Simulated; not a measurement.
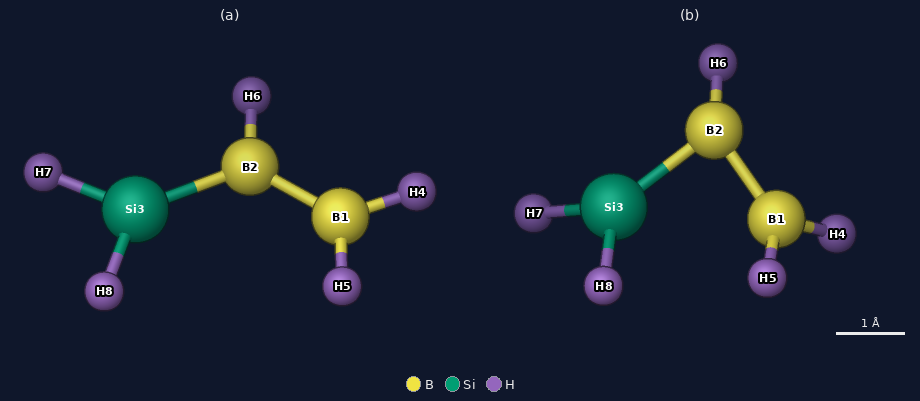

The structure of B2SiH5 (charge −1) before (left) and after (right) a relaxation, at one scale.

Style: ball-and-stick. Shown at a tilt.

Method: RKS PBE0-D4/def2-TZVPD.

The input:
```yaml
crystal:
  periodic: [false, false, false]
  atoms:
    - {symbol: B, position_ang: [-1.015670, 0.755980, -0.936810]}
    - {symbol: B, position_ang: [-0.204680, 0.493930, 0.424370]}
    - {symbol: Si, position_ang: [1.000230, -0.898660, 0.639050]}
    - {symbol: H, position_ang: [-1.817800, 1.649740, -1.125220]}
    - {symbol: H, position_ang: [-0.914640, 0.076350, -1.937870]}
    - {symbol: H, position_ang: [-0.343200, 1.210350, 1.410660]}
    - {symbol: H, position_ang: [1.847450, -1.307740, 1.827170]}
    - {symbol: H, position_ang: [1.448310, -1.979960, -0.301350]}
basis:
  gaussian: {orbitals: def2-TZVPD}
total_charge: -1
hamiltonian: {xc: pbe0, dispersion: d4}
relax: {f_tol: 0.005, max_steps: 200}
```

Command:
```bash
dft run in.yaml --threads 2 --pin off --events-out ev --progress --plain --max-ram 4352MiB
```

Question: What changed between the two?

Answer: H4 moves most after the best rigid fit: 1.04 Å. Largest moves by element: H 1.04 Å, B 0.63 Å, Si 0.28 Å. Among the contacts that change: B1–Si3 3.047 → 2.420 Å, B2–Si3 1.854 → 1.879 Å, B2–H6 1.227 → 1.202 Å, B1–B2 1.606 → 1.616 Å. Bond angles that change, for instance: B1–B2–Si3 123.3° → 87.3°, B1–B2–H6 121.9° → 134.4°, Si3–B2–H6 114.8° → 125.3°. After 23 accepted moves (26 points after the start) the energy has fallen by 0.221 eV. The largest force component goes from 1.1 to 0.005 eV/Å. The line search rejected the trial steps at points 6, 14, 25 of the run, counted from 0.

Run time: the PBE0-D4/def2-TZVPD relaxation behind this (8 atoms in its input) took 63 s (wall time) on 2 threads of Intel Xeon 6975P-C. The host was shared, so the time is rough. The program was a development build.
